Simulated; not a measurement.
**Single-point calculation, with input and output: Zn**

Zn (Pm-3m, 1 atom in the cell), computed with DFT, LDA, plane waves, PAW, no spin polarisation.

Figures and captions count atoms from 1; the log counts them from 0 in places.

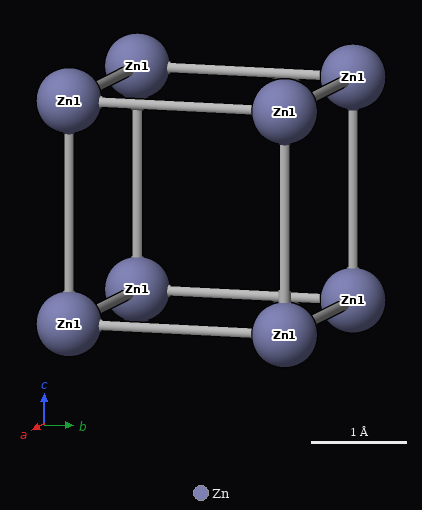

The structure (ball-and-stick view of the cell of the calculation, seen slightly off an axis; atoms are numbered from 1 in the order of the input). An atom can appear more than once, as a periodic image. Near neighbours in the periodic cell (some may lie outside the picture): Zn has 6 Zn at 2.38 Å.

The input
```yaml
crystal:
  lattice:
    - [2.3810213, 0.0, 0.0]
    - [0.0, 2.3810213, 0.0]
    - [0.0, 0.0, 2.3810213]
  atoms:
    - { symbol: Zn, position: [0.0, 0.0, 0.0] }
kpoints:
  mp_grid: { grid: [15, 15, 15] }
scf:
  occupations: { method: fermi_dirac, width: 0.1 }
hamiltonian:
  xc: lda
  pseudopotentials: { kind: paw }
output:
  forces: true
  stress: true
  eigenvalues: true
  populations: true
  write_density: true
  write_potential: true
  elf: true
  volumetric_format: npy
basis:
  ecutwfc: "400 eV"
```

Launched with:
```bash
dft run input.yaml --threads 1 --pin off --max-ram 2048MiB --backend cpu --events-out ev --progress --plain --runs-dir out
```

What the program printed
```
Warning: basis.ecutwfc = 400 eV is below the records' recommended 420 eV, and the density's cutoff is lower with it unless basis.ecutrho_ratio is high enough to keep the records' density cutoff: compare with a run at a higher cutoff
Engine: dft, aarch64-unknown-linux-gnu
Pseudopotentials: kind: paw
Pseudopotential: Zn, paw, valence charge 12, recommended cutoff 420 eV (normal), Zn.paw
Functional definition: SPW92
  exchange = slater_x
  correlation = pw_c
Crystal: 1 atoms, lattice volume = 13.499 Å³
Basis set: ecut = 400 eV, 251 PW (Γ)
Bands: 10, of which v1, the nominal top of the filled ones, is band 6 counted from 1 (5 counted from 0)
Symmetry: 48 space group operations
Space group: Pm-3m (ITA 221), of the structure as read, at distance tolerance 2.4e-5 Å
k-points: 120 of 3375
Non-local potential: Zn, projectors of the file, l = 0: 2, l = 1: 2, l = 2: 3, l = 3: 1
PAW form: soft (Blöchl's): semilocal exchange-correlation on the pseudo side does not see the compensation charge
PAW frozen core: Zn, regenerated for the run's functional, and the local potential with it (the file was generated under x = pbe(κ = 0.804, μ = 0.2195149727645171), c = pbe(β = 0.06672455060314922))
PAW one-centre angular grid: Zn, 590 points (default); XC on 64 Gauss nodes
Initial density: superposition of atomic densities (neutral atoms: chi_scale 0, normalization atom), corrected by the library's trained network
Initial wavefunctions: pseudopotential atomic-orbital guess
Functional: x = slater, c = lda
SCF iter   1: F=—  HF=-3245.838454 eV  |F-HF|=—  |Δ(HF+E_count)|=         —  Δρ=4.96e-3  dr2=1.56e-3  ethr=1.77e-3  ⟨swp⟩=4.8  Hψ=7796  notcnv=0
preconditioner: auto → none  [metal: Δε(μ)=0.175 eV  Ē_g=18.940 eV  σ=0.100 eV  W_gap=0.39  n_scr=6 (ndim 8)  ℏωp=35.0 eV  f_vac=0.000  D(μ)=0.31/eV (n_scr^D=0)  sad-step TF]
SCF iter   2: F=—  HF=-3245.838369 eV  |F-HF|=—  |Δ(HF+E_count)|=   8.44e-5  Δρ=2.32e-3  dr2=7.39e-4  ethr=1.30e-5  ⟨swp⟩=2.5  Hψ=2830  notcnv=0
SCF iter   3: F=—  HF=-3245.838212 eV  |F-HF|=—  |Δ(HF+E_count)|=   1.58e-4  Δρ=1.88e-3  dr2=1.89e-4  ethr=6.16e-6  ⟨swp⟩=2.8  Hψ=2023  notcnv=0
SCF iter   4: F=—  HF=-3245.838157 eV  |F-HF|=—  |Δ(HF+E_count)|=   5.51e-5  Δρ=1.07e-4  dr2=8.32e-7  ethr=1.57e-6  ⟨swp⟩=2.1  Hψ=1753  notcnv=0
SCF iter   5: F=—  HF=-3245.838158 eV  |F-HF|=—  |Δ(HF+E_count)|=   1.10e-6  Δρ=1.60e-5  dr2=1.43e-8  ethr=6.93e-9  ⟨swp⟩=2.6  Hψ=1931  notcnv=0
SCF iter   6: F=-3245.838158 eV  HF=-3245.838158 eV  |F-HF|=4.67e-10  |Δ(HF+E_count)|=   4.00e-9  Δρ=1.90e-6  dr2=2.51e-10  ethr=1.19e-10  ⟨swp⟩=5.2  Hψ=6529  notcnv=0
SCF 1 converged in 6 iterations: F = -3245.838158 eV  dr2 = 2.51e-10
  greatest PAW one-centre occupation: 0.984 electrons in one spin orbital (limit 2), on the Zn atom at site 0 (counted from 0), in its partial waves of l = 2
```

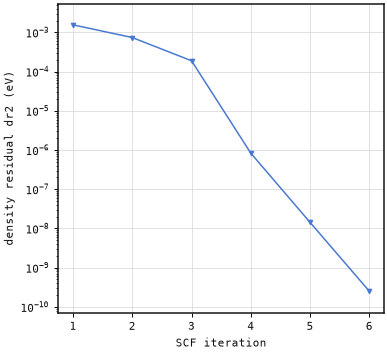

Convergence of the self-consistent field: density residual dr2 against the SCF iteration. The residual falls at every step.

```
SCF converged after 6 iterations
Free energy (F): -3245.838158 eV
Harris-Foulkes:  -3245.838158 eV  (|F-HF|=4.67e-10)
Internal energy: -3245.827804 eV  (E = F + TS)
E sigma→0 (E₀):  -3245.832981 eV
Entropy (-TS):   -0.010354 eV (-10.354 meV/atom)
Fermi energy:    12.356297 eV
--- Per-component energies (eV) ---
  E_band       = 59.627347
  E_kinetic    = 133.907388
  E_local      = -1496.873858  (includes V_loc(G=0)·N_el)
  E_nonlocal   = 611.671146
  E_hartree    = 627.918763
  E_xc         = -137.840204
  E_vxc        = -56.285972  (∫ρ·V_xc dr)
  E_paw        = -1750.716092  (= ΣΔE_a)
  E_vpaw       = -388.628032  (= ΣTr[D̂ρ^β])
  E_aug_tail   = -0.000057  (compensation charges beyond the density's cutoff)
  E_ewald      = -1235.452032
  E_core_change = 1.557141  (= ΣΔE_core)
  E_smearing   = -0.010354  (= −TS)
  E_closure    = -0.000000  (closes the sum)
  Σ components = -3245.838158   (vs F -3245.838158, Δ=0.00e0)
--- Forces (eV/Å), atoms counted from 1 ---
  atom   1  Zn     0.00000000     0.00000000     0.00000000
  max |Σ_I F_I| component: 1.23e-31 eV/Å
--- Stress (GPa, compression-positive) ---
       19.007354       0.000000       0.000000
        0.000000      19.007354       0.000000
        0.000000       0.000000      19.007354
  P = ⅓ Tr σ = 19.0074 GPa (190.074 kbar)
--- Band table (eV; the first three rows and the last of 120) ---
  k-point 0: bands = ["1.1172", "3.2357", "3.2357", "5.2094", "5.2094", "5.2094", "26.9730", "26.9730", "26.9730", "30.1996"]
  k-point 1: bands = ["1.2388", "3.2452", "3.2783", "5.1827", "5.1827", "5.2116", "25.1449", "27.1225", "27.1225", "30.2715"]
  k-point 2: bands = ["1.5917", "3.2722", "3.4120", "5.1081", "5.1081", "5.2178", "22.3259", "27.5651", "27.5651", "30.4886"]
  k-point 119: bands = ["3.6322", "3.6487", "3.6487", "5.6434", "5.6434", "18.2223", "18.9671", "18.9671", "23.3231", "24.8697"]
--- Löwdin populations: 1 site ---
  site symbol       q [e]
     0     Zn     11.5300
  spilling = 0.039167 (of n_electrons = 12.000000)
```

File populations.tsv
```
# site	symbol	l	j	q
# orbitals = lowdin
# n_electrons = 12.000000
# spilling = 0.039167
0	Zn	0_4S	-	1.560977
0	Zn	2_3D	-	9.969018
```

File rho_z.tsv
```
# z_ang	rho[e/angstrom^3]
# format = dft-planar-average/11
# lattice	2.381021300	0.000000000	0.000000000
# lattice	0.000000000	2.381021300	0.000000000
# lattice	0.000000000	0.000000000	2.381021300
# sites	1
# site	30	0.000000000	0.000000000	0.000000000
0.000000	2.825982e0
0.148814	2.330295e0
0.297628	1.394576e0
0.446441	7.393166e-1
0.595255	4.342575e-1
0.744069	2.965095e-1
0.892883	2.244013e-1
1.041697	1.897946e-1
1.190511	1.793801e-1
1.339324	1.897946e-1
1.488138	2.244013e-1
1.636952	2.965095e-1
1.785766	4.342575e-1
1.934580	7.393166e-1
2.083394	1.394576e0
2.232207	2.330295e0
```

File v_z.tsv
```
# z_ang	v_es[eV]	v_tot[eV]
# format = dft-planar-average/11
# xc	lda
# density_cutoff_ev	1600
# datasets	Zn=:simpson_from_first_knot:soft:shift=-1931363
# lattice	2.381021300	0.000000000	0.000000000
# lattice	0.000000000	2.381021300	0.000000000
# lattice	0.000000000	0.000000000	2.381021300
# sites	1
# site	30	0.000000000	0.000000000	0.000000000
0.000000	-3.794513e0	-1.921437e1
0.148814	-3.134238e0	-1.827358e1
0.297628	-1.235717e0	-1.555627e1
0.446441	1.613583e0	-1.148347e1
0.595255	4.998891e0	-6.753000e0
0.744069	8.481662e0	-2.137967e0
0.892883	1.130654e1	1.455787e0
1.041697	1.269751e1	3.291941e0
1.190511	1.297967e1	3.722738e0
1.339324	1.269751e1	3.291941e0
1.488138	1.130654e1	1.455787e0
1.636952	8.481662e0	-2.137967e0
1.785766	4.998891e0	-6.753000e0
1.934580	1.613583e0	-1.148347e1
2.083394	-1.235717e0	-1.555627e1
2.232207	-3.134238e0	-1.827358e1
```

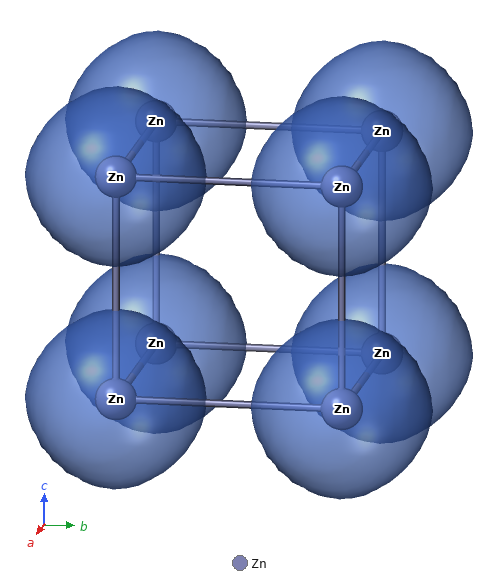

Isosurface of the valence charge density (pseudo) at 0.5 e/Å³ (blue), seen slightly off an axis. Sticks mark near contacts. The outline is the cell set on symmetry axes. At this value the density breaks into separate islands; it holds about 80 % of the electrons treated as valence. It is pinched off along the Zn–Zn (2.38 Å) contacts. On the grid the lowest density along these lines, outside the cores, is 0.32 e/Å³ (Zn–Zn, 2.38 Å). The fields are those of the smooth PAW valence density.

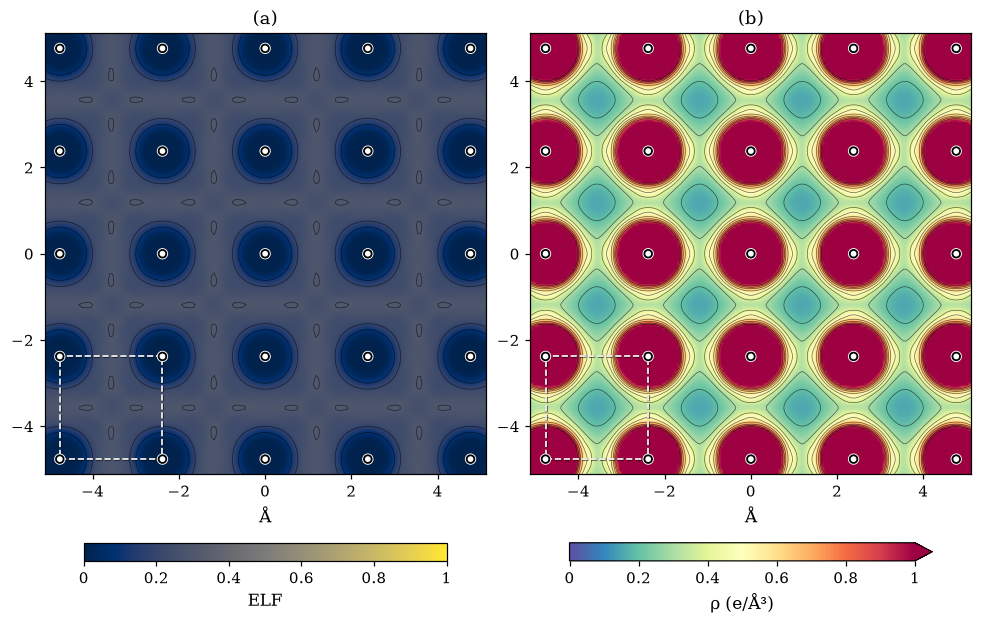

(a) electron localisation function; (b) valence electron density on the (100) plane of the conventional cell. Circles mark the nuclei in the plane (Zn). Zn–Zn (2.38 Å): ρ is about 0.32 e/Å³ halfway; the ELF is about 0.30 at the midpoint (no shared electron pair). Away from the nuclei the density in this plane falls to 0.16 e/Å³ at its lowest.

Key numbers

- outcome: converged
- space group (tolerance 0.01 Å): Pm-3m (221)
- electrons treated: 12
- free energy: −3245.8382 eV
- Fermi energy: 12.356 eV
- pressure: 19.01 GPa
- largest force (length of the vector): under 0.001 eV/Å
- hardware: 1 thread of Arm Neoverse V1, 112 GiB of memory available, shared host
- wall time: 2.1 s
- peak memory: 0.27 GiB

Notes

Settings chosen away from the usual ones: basis.ecutwfc = "400 eV". Warnings of the run: the cutoff is below the recommended one.
